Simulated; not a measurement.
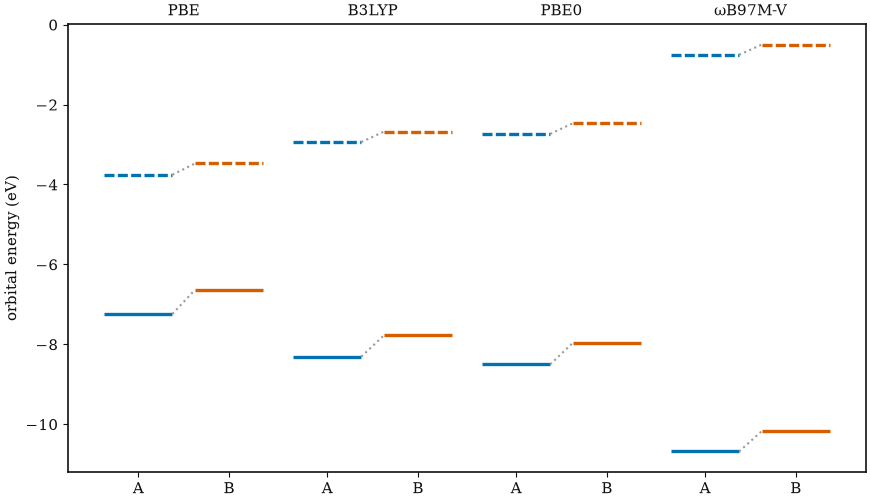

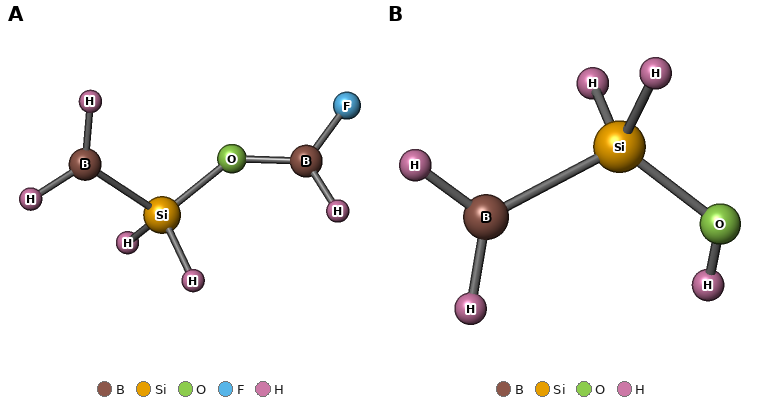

One change: A, B₂SiH₅OF (SMILES B[SiH2]OBF), becomes B, BSiH₅O (SMILES B[SiH2]O). BHF (bound through B) on O is replaced by H. HOMO (solid) and LUMO (dashed) computed in def2-TZVPP at PBE0-D4/def2-TZVP geometries, both minima by their frequencies, gas phase.

What does the change do to HOMO and LUMO?

Answer. PBE: the HOMO rises by 0.61 eV, the LUMO rises by 0.29 eV, and the separation goes from 3.48 to 3.16 eV. B3LYP: the HOMO rises by 0.54 eV, the LUMO rises by 0.26 eV, and the separation goes from 5.37 to 5.10 eV. PBE0: the HOMO rises by 0.54 eV, the LUMO rises by 0.27 eV, and the separation goes from 5.77 to 5.50 eV. ωB97M-V: the HOMO rises by 0.51 eV, the LUMO rises by 0.26 eV, and the separation goes from 9.93 to 9.67 eV.

Do the functionals agree on the effect?

Answer. They agree on the direction for both levels; the HOMO shift lies between 0.51 and 0.61 eV and the LUMO shift between 0.26 and 0.29 eV, while the separations themselves differ by up to 6.5 eV between functionals.

Known limits of this run: one conformer of each flexible molecule.
